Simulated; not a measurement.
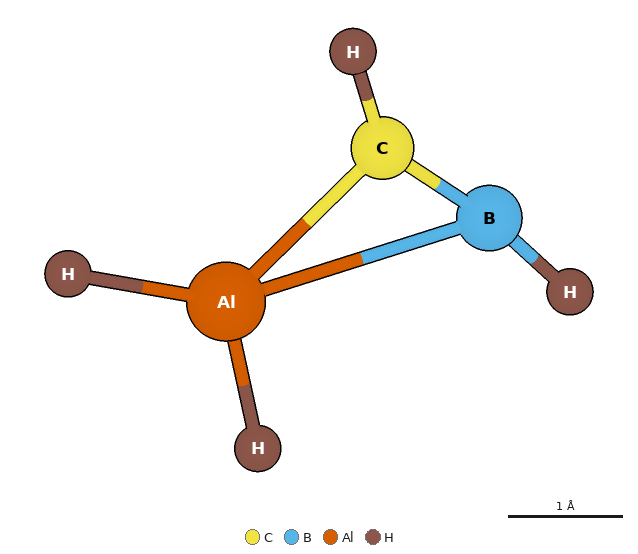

Ball-and-stick drawing of a structure. Every bond is drawn as one stick, whatever its order.

The geometry was computed by an optimisation with PBE0-D4/def2-TZVP. No frequency run is at hand to confirm it as a minimum.

Q: Give the formula.

A: CH4AlB, 7 atoms: 1 carbon, 4 hydrogen, 1 aluminium and 1 boron.

Q: Which point group does it belong to?

A: Cs.

Q: How many bonds of each kind are drawn?

A: 2 Al–H, 1 C–B, 1 Al–B, 1 C–H, 1 B–H, 1 C–Al. Sticks follow a distance rule.

Q: How many atoms are distinct by symmetry?

A: 7: 1 C, 1 B, 1 Al, 1 H, 1 H, 1 H, 1 H.

Timing: the PBE0-D4/def2-TZVP run behind this (7 atoms in its input) took 11 s on 2 threads of Arm Neoverse V2. The host was shared, and the program was a development build.
